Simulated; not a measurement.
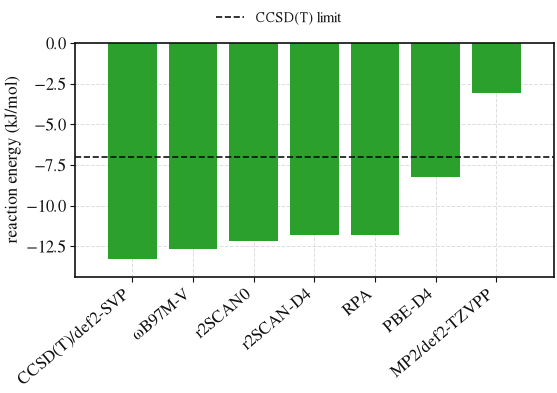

Electronic reaction energy of CH₇SSbSi ([SiH3][CH](S)[SbH2]) + SiNH₅ (N[SiH3]) → SiSbNH₆ ([SiH3][NH][SbH2]) + CH₆SSi ([SiH3]CS) (SMILES in brackets) at several levels (functionals in def2-TZVPP unless a basis is named), isolated molecules at PBE0-D4 triple-zeta geometries, minima by their frequencies, no zero-point or thermal terms. The line is frozen-core CCSD(T) at the basis limit (MP2 extrapolated from triple and quadruple zeta, plus CCSD(T) less MP2 in a smaller set). RPA holds a correlation term that converges slowly with the basis, so part of the distance to the limit is basis error. No dispersion term is added to r2SCAN0. The distance of CCSD(T)/def2-SVP and MP2/def2-TZVPP to the limit includes basis error. Core potentials past Kr.

Question: What do zero-point energy and temperature add?

Answer: Zero-point change 0.6 kJ/mol; at 298.15 K and 1 bar the CCSD(T) limit plus thermal terms gives an enthalpy of reaction of −7.2 and a free energy of −9.4 kJ/mol (harmonic PBE0-D4 modes, ideal gas).

Question: Give the values.

Answer:
```
           level  kJ/mol  less CCSD(T) limit
CCSD(T)/def2-SVP   −13.3                −6.3
         ωB97M-V   −12.7                −5.7
         r2SCAN0   −12.2                −5.2
       r2SCAN-D4   −11.8                −4.8
             RPA   −11.8                −4.8
          PBE-D4    −8.2                −1.2
  MP2/def2-TZVPP    −3.1                 4.0
   CCSD(T) limit    −7.0                 0.0
```

Known limits of this run: outer-core shells are correlated without core-valence functions, which makes the correlated values less sure; spin-orbit coupling is left out, and with Sb it can shift these values.
